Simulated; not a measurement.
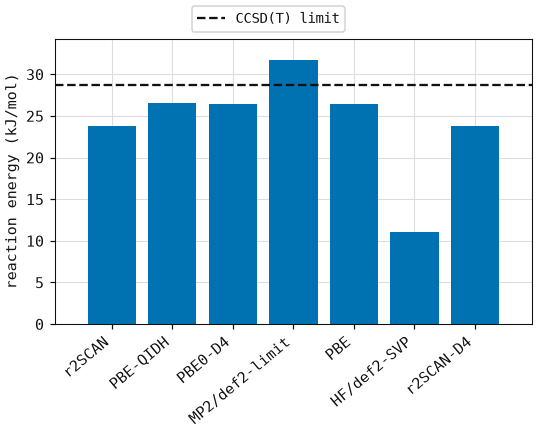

Electronic reaction energy of C₂H₆FNO (NC(F)CO) + CH₃FO (OCF) → C₂H₅F₂NO (NC(F)OCF) + CH₄O (CO) (SMILES in brackets) at several levels (functionals in def2-TZVPP unless a basis is named), isolated molecules at PBE0-D4 triple-zeta geometries, minima by their frequencies, no zero-point or thermal terms. The line is frozen-core CCSD(T) at the basis limit (MP2 extrapolated from triple and quadruple zeta, plus CCSD(T) less MP2 in a smaller set). PBE-QIDH holds a correlation term that converges slowly with the basis, so part of the distance to the limit is basis error. No dispersion term is added to r2SCAN, PBE-QIDH and PBE. The distance of HF/def2-SVP to the limit includes basis error.

Question: What range do the values span, the line included?

Answer: From 11.1 kJ/mol (HF/def2-SVP) to 31.7 kJ/mol (MP2/def2-limit).

Question: Which level comes closest to the line (CCSD(T) limit), and which misses most?

Answer: Closest PBE-QIDH (26.5 kJ/mol) and PBE0-D4 (26.5 kJ/mol), against 28.7 kJ/mol; farthest HF/def2-SVP (11.1 kJ/mol).

Known limits of this run: one conformer of each flexible molecule.
